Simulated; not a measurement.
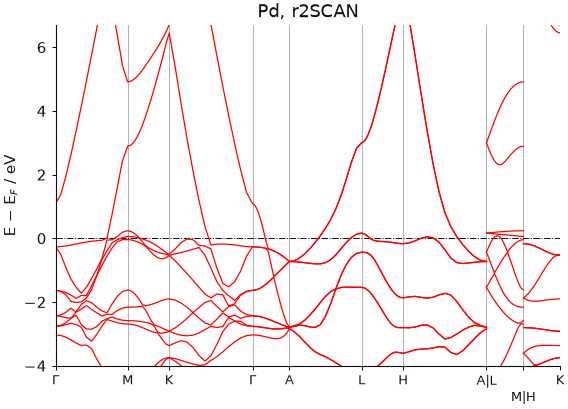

Band structure of Pd, space group P6_3/mmc, 2 atoms in the cell, hcp type. DFT r2SCAN, scalar-relativistic, plane waves, PAW, no spin polarisation, 18×18×10 k mesh, 600 eV cutoff. Energies are counted from the Fermi level.

A metal: bands cross the Fermi level along this path. Bands cross the Fermi level on Γ–M, M–K, K–Γ, Γ–A, A–L, L–H, H–A and L–M, and not on H–K.

The r2SCAN single point behind this (2 atoms in its input) needed 35 s of wall time on 2 threads (processor not recorded). The program was a development build.
